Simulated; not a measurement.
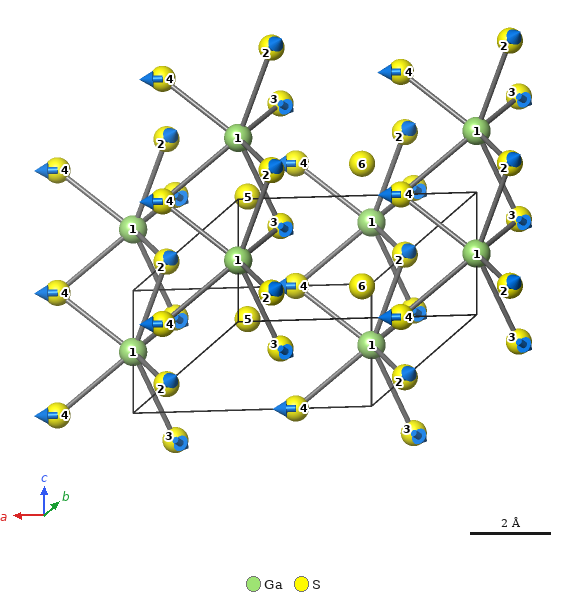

A relaxation of solid GaS5 (a generated structure, set up in P-62m) (coarse preliminary run). The starting structure is drawn; blue arrows show the displacements (the part carried along by the change of the cell is left out), 5 times their true length.

Style: ball-and-stick. Shown: the cell of the calculation, repeated 1 × 1 × 2 with one cell outlined, from a free direction.

The calculation used an electronic-structure code, DFT PBE, scalar-relativistic, plane waves, PAW.

Input
```yaml
crystal:
  lattice:
    - [6.0058411785, 0.0, 0.0]
    - [-3.0029205893, 5.2012110317, 0.0]
    - [0.0, 0.0, 3.4059788008]
  atoms:
    - { symbol: Ga, position: [0.0, 0.0, 0.5] }
    - { symbol: S, position: [0.0, 0.3172379636, 0.0] }
    - { symbol: S, position: [0.6827620364, 0.6827620364, 0.0] }
    - { symbol: S, position: [0.3172379636, 0.0, 0.0] }
    - { symbol: S, position: [0.6666666667, 0.3333333333, 0.5] }
    - { symbol: S, position: [0.3333333333, 0.6666666667, 0.5] }
basis:
  ecutwfc: 420
kpoints:
  mp_grid: { grid: [3, 3, 6] }
hamiltonian:
  xc: pbe
scf:
  occupations: { method: gaussian, width: 0.1 }
  lower_state_search: "off"
output:
  forces: true
  stress: true
  eigenvalues: true
relax:
  adjacent_minimum: "off"
  f_tol: 0.04
  max_steps: 70
  cell: { stress_tol: 0.4 }
```

Run as
```bash
dft run input.yaml --threads 1 --pin off --max-ram 2560MiB --backend cpu --events-out ev --progress --plain --runs-dir out
```

### Which element moves most?

Sulfur: up to 0.12 Å, against 0.00 Å for gallium.

### What happened in the run?

After 2 accepted moves (3 points after the start) the energy has fallen by 10.8 meV per atom. The largest force component goes from 0.34 to 0.022 eV/Å. Pressure: −0.33 GPa at the start and −0.26 GPa at the end. At 1 point the geometry stayed and the basis and grid were re-selected for the new cell (energy shift of less than 0.05 meV per atom at most each time). The largest moves relative to the cell, 0.12 Å, are those of S2, S3 and S4. S4 goes along +a. Ga stays in place. The drawn cell changes as follows: a = b 6.006 → 5.953 Å (−0.9 %), c 3.406 → 3.447 Å (+1.2 %); the volume changes by −0.6 %. Some distances before and after: Ga1–S2 2.555 → 2.646 Å. Among the angles between lasting bonds that change: Ga1–S4–Ga1 83.6° → 81.3°, S2–Ga1–S2 83.6° → 81.3°. The space group stays P-62m (No. 189).

Limits of the set-up: without a dispersion correction the spacing of layers or molecules that only dispersion holds together is unreliable.

The PBE cell relaxation behind this (6 atoms in its input) took 25 s of wall time on one thread of Intel Xeon at 2.5 GHz (Skylake/Cascade Lake), with a peak memory of 0.37 GiB. The host was shared, so the time is rough. The program was a development build.
